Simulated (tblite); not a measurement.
# C4H4F6: geometry relaxation

System: C4H4F6, SMILES FC(F)(F)CCC(F)(F)F.
Method: GFN2-xTB geometry optimisation, gas phase (tblite 0.8.0).

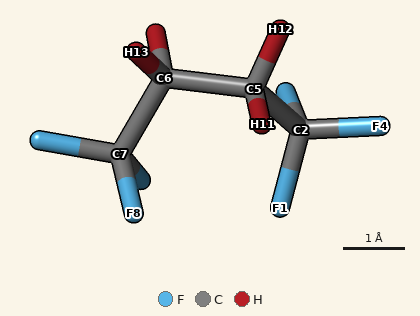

**Figure 1.** The starting structure (stick view, seen at a tilt; atoms are numbered from 1 in the order of the input). Bond lengths as drawn: C–C 1.52 to 1.53 Å, C–F 1.34 to 1.35 Å and C–H 1.09 to 1.11 Å.

**The input**
```
{"job": {"xc": "GFN2-xTB", "basis": "xTB", "kind": "relax"}, "charge": 0, "multiplicity": 1}
F     -0.815300     0.919500    -1.589600
C     -1.476400     0.324300    -0.584500
F     -1.718600    -0.960300    -0.920600
F     -2.656700     0.958200    -0.426100
C     -0.675800     0.378800     0.717500
C      0.577400    -0.492000     0.720300
C      1.534700    -0.240300    -0.430900
F      1.826000     1.073600    -0.538700
F      1.029800    -0.681500    -1.593300
F      2.691000    -0.903400    -0.215800
H     -0.398900     1.421100     0.902600
H     -1.321300     0.066200     1.543700
H      1.107500    -0.315300     1.676700
H      0.295800    -1.549200     0.716800
```

The first line tells a small driver script what to run in tblite; the rest is the geometry in Å.

Machine: 1 CPU thread, shared host.

Command:
```bash
OMP_NUM_THREADS=1 python <driver script> task.json out
```

**Output**
```
step      E/eV     max force
  0   -1061.88142    0.850
  1   -1061.92161    0.440
  2   -1061.94870    0.240
  3   -1061.95206    0.145
  4   -1061.95487    0.123
  5   -1061.95687    0.112
  6   -1061.95884    0.135
  7   -1061.96096    0.131
  8   -1061.96370    0.161
  9   -1061.96629    0.167
 10   -1061.96813    0.119
 11   -1061.96949    0.122
 12   -1061.97118    0.115
 13   -1061.97360    0.171
 14   -1061.97624    0.169
 15   -1061.97815    0.101
 16   -1061.97937    0.093
 17   -1061.98039    0.076
 18   -1061.98112    0.067
 19   -1061.98156    0.043
 20   -1061.98191    0.046
 21   -1061.98233    0.058
 22   -1061.98288    0.076
 23   -1061.98342    0.065
 24   -1061.98387    0.070
 25   -1061.98431    0.068
 26   -1061.98480    0.069
 27   -1061.98532    0.066
 28   -1061.98577    0.054
 29   -1061.98612    0.043
 30   -1061.98642    0.047
 31   -1061.98676    0.050
 32   -1061.98706    0.045
 33   -1061.98726    0.044
 34   -1061.98739    0.040
 35   -1061.98752    0.033
 36   -1061.98752    0.033
 37   -1061.98759    0.031
 38   -1061.98770    0.024
 39   -1061.98776    0.029
 40   -1061.98786    0.024
 41   -1061.98795    0.026
 42   -1061.98804    0.027
 43   -1061.98814    0.033
 44   -1061.98828    0.035
 45   -1061.98847    0.030
 46   -1061.98867    0.035
 47   -1061.98885    0.036
 48   -1061.98902    0.035
 49   -1061.98919    0.030
 50   -1061.98938    0.034
 51   -1061.98951    0.030
 52   -1061.98958    0.018
 53   -1061.98964    0.021
 54   -1061.98971    0.022
 55   -1061.98979    0.025
 56   -1061.98989    0.025
 57   -1061.99000    0.026
 58   -1061.99011    0.028
 59   -1061.99024    0.034
 60   -1061.99035    0.035
 61   -1061.99046    0.030
 62   -1061.99056    0.029
 63   -1061.99068    0.031
 64   -1061.99081    0.029
 65   -1061.99093    0.022
 66   -1061.99101    0.020
 67   -1061.99106    0.017
 68   -1061.99110    0.014
 69   -1061.99115    0.017
 70   -1061.99119    0.016
 71   -1061.99121    0.012
 72   -1061.99123    0.011
 73   -1061.99125    0.010
 74   -1061.99126    0.009
 75   -1061.99128    0.010
 76   -1061.99130    0.010
 77   -1061.99131    0.010
 78   -1061.99134    0.009
 79   -1061.99136    0.011
 80   -1061.99138    0.012
 81   -1061.99140    0.011
 82   -1061.99141    0.009
 83   -1061.99142    0.007
 84   -1061.99143    0.008
 85   -1061.99144    0.006
 86   -1061.99144    0.004
 87   -1061.99145    0.004
 88   -1061.99145    0.004
```

**Trajectory as extended XYZ (Å, eV, eV/Å), 12 frames, from step=0 to step=88**
```
14
Properties=species:S:1:pos:R:3:forces:R:3 step=0 energy=-1061.88142
F    -0.8153    0.9195   -1.5896   -0.6360  -0.1350   0.1530
C    -1.4764    0.3243   -0.5845    0.3340  -0.1330   0.4220
F    -1.7186   -0.9603   -0.9206   -0.1680   0.5670  -0.1640
F    -2.6567    0.9582   -0.4261    0.3420  -0.3240  -0.3020
C    -0.6758    0.3788    0.7175    0.0490   0.3880   0.1920
C     0.5774   -0.4920    0.7203   -0.0750  -0.3040   0.7900
C     1.5347   -0.2403   -0.4309   -0.1060   0.0060   0.1950
F     1.8260    1.0736   -0.5387    0.0510  -0.5530  -0.2080
F     1.0298   -0.6815   -1.5933    0.5470   0.1780   0.2090
F     2.6910   -0.9034   -0.2158   -0.2470   0.3140  -0.2410
H    -0.3989    1.4211    0.9026   -0.0500   0.0320  -0.1610
H    -1.3213    0.0662    1.5437   -0.0550  -0.0460  -0.1770
H     1.1075   -0.3153    1.6767   -0.0480   0.0120  -0.4890
H     0.2958   -1.5492    0.7168    0.0620  -0.0030  -0.2200
14
Properties=species:S:1:pos:R:3:forces:R:3 step=8 energy=-1061.96370
F    -0.8735    0.9325   -1.5935   -0.0690   0.0010   0.0390
C    -1.4713    0.3246   -0.5667    0.0140   0.0130   0.0720
F    -1.7307   -0.9361   -0.9362    0.0140   0.0210  -0.0030
F    -2.6604    0.9315   -0.4118    0.0190  -0.0320   0.0180
C    -0.6688    0.3955    0.7310    0.0530  -0.0470  -0.0470
C     0.5728   -0.5086    0.7437   -0.0750   0.0540  -0.1320
C     1.5368   -0.2503   -0.4137   -0.0600  -0.0090   0.0770
F     1.8247    1.0499   -0.5516    0.0210  -0.0130  -0.0020
F     1.0847   -0.6883   -1.5907    0.0590  -0.0250   0.0550
F     2.7007   -0.8855   -0.1977   -0.0100   0.0450   0.0100
H    -0.3943    1.4439    0.8813    0.0130  -0.0740  -0.0190
H    -1.3476    0.0850    1.5322    0.1060   0.0540  -0.0500
H     1.1390   -0.3315    1.6625   -0.0890  -0.0530  -0.0400
H     0.2871   -1.5632    0.6891    0.0020   0.0650   0.0210
14
Properties=species:S:1:pos:R:3:forces:R:3 step=16 energy=-1061.97937
F    -0.9643    0.9780   -1.5958    0.0090  -0.0390   0.0090
C    -1.4970    0.3297   -0.5583   -0.0160   0.0280   0.0320
F    -1.7268   -0.9313   -0.9466    0.0220   0.0300   0.0230
F    -2.6985    0.8885   -0.3376   -0.0380  -0.0060  -0.0450
C    -0.6513    0.4121    0.7067    0.0010  -0.0300   0.0010
C     0.5575   -0.5231    0.7145    0.0100   0.0230   0.0040
C     1.5601   -0.2557   -0.4021    0.0030  -0.0360   0.0370
F     1.8254    1.0480   -0.5585   -0.0540  -0.0330   0.0010
F     1.1704   -0.7339   -1.5852    0.0070   0.0490   0.0040
F     2.7314   -0.8483   -0.1180    0.0320  -0.0180  -0.0280
H    -0.3448    1.4549    0.8296   -0.0010  -0.0590  -0.0370
H    -1.3086    0.1356    1.5341    0.0160   0.0470   0.0180
H     1.0985   -0.3854    1.6518    0.0040  -0.0140   0.0520
H     0.2473   -1.5694    0.6431    0.0060   0.0590  -0.0720
14
Properties=species:S:1:pos:R:3:forces:R:3 step=24 energy=-1061.98387
F    -0.9875    0.9810   -1.5895    0.0290  -0.0440  -0.0340
C    -1.5094    0.3266   -0.5502    0.0130   0.0100   0.0000
F    -1.7243   -0.9374   -0.9372    0.0140   0.0160   0.0180
F    -2.7179    0.8704   -0.3333    0.0010  -0.0140   0.0310
C    -0.6457    0.4199    0.7030   -0.0020   0.0070  -0.0030
C     0.5532   -0.5295    0.7087   -0.0090  -0.0120   0.0110
C     1.5705   -0.2547   -0.3919   -0.0100  -0.0050  -0.0120
F     1.8171    1.0520   -0.5491    0.0120  -0.0130   0.0020
F     1.1956   -0.7381   -1.5778   -0.0310   0.0510  -0.0370
F     2.7463   -0.8372   -0.1064   -0.0020   0.0260   0.0360
H    -0.3184    1.4583    0.7942    0.0000  -0.0020  -0.0130
H    -1.2891    0.1782    1.5513    0.0020   0.0070  -0.0010
H     1.0772   -0.4231    1.6606    0.0030  -0.0210  -0.0030
H     0.2316   -1.5669    0.5954   -0.0200  -0.0080   0.0050
14
Properties=species:S:1:pos:R:3:forces:R:3 step=32 energy=-1061.98706
F    -0.9838    0.9497   -1.5976   -0.0020   0.0000  -0.0180
C    -1.5053    0.3170   -0.5448   -0.0060  -0.0040  -0.0180
F    -1.7188   -0.9533   -0.9125   -0.0150   0.0010   0.0270
F    -2.7133    0.8621   -0.3323   -0.0080   0.0020   0.0010
C    -0.6381    0.4287    0.7033   -0.0180   0.0180  -0.0130
C     0.5450   -0.5375    0.7048    0.0060  -0.0080   0.0270
C     1.5660   -0.2451   -0.3871    0.0200   0.0040  -0.0250
F     1.8147    1.0634   -0.5283    0.0030   0.0060   0.0450
F     1.1937   -0.7043   -1.5831    0.0030  -0.0140  -0.0260
F     2.7410   -0.8284   -0.1022    0.0100  -0.0080  -0.0060
H    -0.2972    1.4644    0.7684    0.0100   0.0050   0.0060
H    -1.2785    0.2152    1.5606   -0.0030  -0.0140   0.0050
H     1.0666   -0.4650    1.6608    0.0040   0.0150   0.0030
H     0.2072   -1.5672    0.5680   -0.0020  -0.0040  -0.0090
14
Properties=species:S:1:pos:R:3:forces:R:3 step=40 energy=-1061.98786
F    -0.9801    0.9387   -1.6031   -0.0090   0.0020  -0.0060
C    -1.5046    0.3165   -0.5456   -0.0100  -0.0100  -0.0120
F    -1.7236   -0.9559   -0.9024   -0.0120  -0.0150   0.0080
F    -2.7113    0.8664   -0.3382    0.0020   0.0160   0.0050
C    -0.6382    0.4295    0.7028   -0.0110   0.0040  -0.0070
C     0.5451   -0.5376    0.7049    0.0040  -0.0020   0.0080
C     1.5655   -0.2447   -0.3878    0.0190   0.0100  -0.0100
F     1.8176    1.0645   -0.5152    0.0030   0.0190   0.0060
F     1.1904   -0.6947   -1.5865    0.0060   0.0040  -0.0110
F     2.7402   -0.8318   -0.1104    0.0040  -0.0230   0.0070
H    -0.2971    1.4648    0.7716    0.0050   0.0020  -0.0020
H    -1.2797    0.2125    1.5586   -0.0020  -0.0060   0.0050
H     1.0680   -0.4615    1.6596    0.0040   0.0060   0.0120
H     0.2074   -1.5673    0.5696   -0.0040  -0.0080  -0.0040
14
Properties=species:S:1:pos:R:3:forces:R:3 step=48 energy=-1061.98902
F    -0.9998    0.9214   -1.6156    0.0290  -0.0190  -0.0010
C    -1.5169    0.3137   -0.5463   -0.0010  -0.0040  -0.0070
F    -1.7545   -0.9600   -0.8867   -0.0040   0.0000  -0.0020
F    -2.7145    0.8821   -0.3334    0.0020  -0.0080   0.0290
C    -0.6390    0.4264    0.6949   -0.0120   0.0150  -0.0050
C     0.5486   -0.5361    0.7002   -0.0080  -0.0030  -0.0010
C     1.5776   -0.2423   -0.3845    0.0050   0.0080  -0.0150
F     1.8413    1.0664   -0.4942    0.0200   0.0100   0.0110
F     1.2085   -0.6731   -1.5920   -0.0290   0.0010  -0.0090
F     2.7438   -0.8472   -0.1085    0.0000   0.0080   0.0240
H    -0.2987    1.4615    0.7653   -0.0050   0.0180  -0.0140
H    -1.2765    0.2065    1.5532   -0.0020   0.0030   0.0050
H     1.0643   -0.4528    1.6589    0.0050  -0.0140  -0.0090
H     0.2152   -1.5671    0.5665   -0.0010  -0.0150  -0.0080
14
Properties=species:S:1:pos:R:3:forces:R:3 step=56 energy=-1061.98989
F    -1.0059    0.8991   -1.6220    0.0030  -0.0180  -0.0090
C    -1.5246    0.3067   -0.5449    0.0010   0.0100   0.0010
F    -1.7803   -0.9668   -0.8733    0.0090   0.0200   0.0130
F    -2.7128    0.8923   -0.3249   -0.0090  -0.0130  -0.0070
C    -0.6393    0.4260    0.6897   -0.0120   0.0060   0.0000
C     0.5491   -0.5350    0.6945   -0.0030   0.0040   0.0150
C     1.5852   -0.2362   -0.3813    0.0010  -0.0070  -0.0080
F     1.8658    1.0706   -0.4745   -0.0060  -0.0120   0.0070
F     1.2157   -0.6509   -1.5942    0.0010   0.0110  -0.0190
F     2.7424   -0.8575   -0.1029    0.0060   0.0070  -0.0020
H    -0.3043    1.4643    0.7511    0.0090  -0.0130  -0.0060
H    -1.2736    0.2100    1.5515    0.0060   0.0030   0.0110
H     1.0632   -0.4561    1.6542   -0.0060  -0.0130   0.0140
H     0.2187   -1.5671    0.5548   -0.0010   0.0140  -0.0080
14
Properties=species:S:1:pos:R:3:forces:R:3 step=64 energy=-1061.99081
F    -1.0104    0.8639   -1.6313   -0.0190  -0.0010   0.0090
C    -1.5324    0.2992   -0.5407    0.0130  -0.0050   0.0050
F    -1.7994   -0.9787   -0.8443    0.0050   0.0170   0.0150
F    -2.7159    0.8975   -0.3300    0.0210  -0.0100   0.0020
C    -0.6383    0.4312    0.6875   -0.0030  -0.0010  -0.0190
C     0.5471   -0.5355    0.6887   -0.0120  -0.0010   0.0060
C     1.5920   -0.2285   -0.3776   -0.0020   0.0010   0.0030
F     1.8855    1.0772   -0.4456   -0.0050  -0.0110   0.0080
F     1.2258   -0.6164   -1.6005    0.0020   0.0040   0.0060
F     2.7421   -0.8659   -0.1055   -0.0040   0.0110   0.0050
H    -0.2976    1.4687    0.7321    0.0000  -0.0220   0.0070
H    -1.2637    0.2261    1.5594    0.0100   0.0130  -0.0240
H     1.0526   -0.4760    1.6551   -0.0020   0.0020  -0.0220
H     0.2119   -1.5633    0.5305   -0.0040   0.0050  -0.0010
14
Properties=species:S:1:pos:R:3:forces:R:3 step=72 energy=-1061.99123
F    -1.0222    0.8405   -1.6416   -0.0080  -0.0020   0.0050
C    -1.5370    0.2941   -0.5388   -0.0020  -0.0010   0.0040
F    -1.8136   -0.9867   -0.8204   -0.0030   0.0070  -0.0080
F    -2.7148    0.9021   -0.3266   -0.0010  -0.0030   0.0020
C    -0.6353    0.4338    0.6814   -0.0020   0.0040  -0.0020
C     0.5448   -0.5380    0.6826   -0.0030   0.0010   0.0040
C     1.5968   -0.2240   -0.3737    0.0020   0.0010   0.0030
F     1.8976    1.0811   -0.4204   -0.0010   0.0000  -0.0010
F     1.2362   -0.5914   -1.6043    0.0070  -0.0030   0.0040
F     2.7417   -0.8707   -0.1027    0.0030   0.0020  -0.0030
H    -0.2894    1.4691    0.7202    0.0020   0.0020  -0.0060
H    -1.2582    0.2382    1.5564    0.0030   0.0020  -0.0020
H     1.0468   -0.4857    1.6507   -0.0010  -0.0090  -0.0010
H     0.2059   -1.5628    0.5149    0.0040  -0.0010   0.0030
14
Properties=species:S:1:pos:R:3:forces:R:3 step=80 energy=-1061.99138
F    -1.0336    0.8323   -1.6460   -0.0030   0.0000   0.0020
C    -1.5423    0.2916   -0.5378    0.0020   0.0000   0.0070
F    -1.8244   -0.9892   -0.8134    0.0020   0.0000  -0.0040
F    -2.7174    0.9032   -0.3200    0.0010  -0.0010   0.0000
C    -0.6330    0.4350    0.6767   -0.0010   0.0030   0.0040
C     0.5446   -0.5403    0.6798   -0.0090  -0.0020   0.0020
C     1.6017   -0.2220   -0.3702    0.0000  -0.0010   0.0040
F     1.9028    1.0833   -0.4079    0.0030   0.0030  -0.0040
F     1.2461   -0.5819   -1.6044    0.0000  -0.0020  -0.0010
F     2.7454   -0.8703   -0.0990    0.0030  -0.0010   0.0040
H    -0.2840    1.4696    0.7068    0.0040   0.0010  -0.0040
H    -1.2532    0.2486    1.5556    0.0030  -0.0050   0.0030
H     1.0426   -0.4967    1.6504   -0.0040   0.0100  -0.0020
H     0.2040   -1.5636    0.5072   -0.0010  -0.0050  -0.0110
14
Properties=species:S:1:pos:R:3:forces:R:3 step=88 energy=-1061.99145
F    -1.0377    0.8329   -1.6457   -0.0010   0.0010   0.0000
C    -1.5442    0.2913   -0.5368    0.0010   0.0000   0.0020
F    -1.8255   -0.9895   -0.8133    0.0000   0.0000   0.0010
F    -2.7193    0.9019   -0.3166    0.0000  -0.0020  -0.0010
C    -0.6325    0.4353    0.6755   -0.0010   0.0030   0.0010
C     0.5438   -0.5413    0.6785   -0.0030   0.0010   0.0010
C     1.6031   -0.2219   -0.3689    0.0000   0.0000   0.0000
F     1.9033    1.0836   -0.4068    0.0020   0.0020  -0.0020
F     1.2498   -0.5825   -1.6036    0.0020  -0.0010  -0.0030
F     2.7469   -0.8690   -0.0953    0.0010  -0.0020   0.0020
H    -0.2809    1.4692    0.7017   -0.0020   0.0020   0.0020
H    -1.2502    0.2516    1.5567    0.0000   0.0000  -0.0010
H     1.0393   -0.4981    1.6502    0.0010  -0.0020  -0.0010
H     0.2032   -1.5641    0.5022    0.0000  -0.0010  -0.0010
```

**Results in brief**

| quantity | value |
| --- | --- |
| outcome | converged |
| total energy | −1061.9915 eV |
| wall time | 0.54 s |
| peak memory | 0.18 GiB |

Hardware used: one thread of Intel Xeon Platinum 8375C. The machine was shared with other jobs.
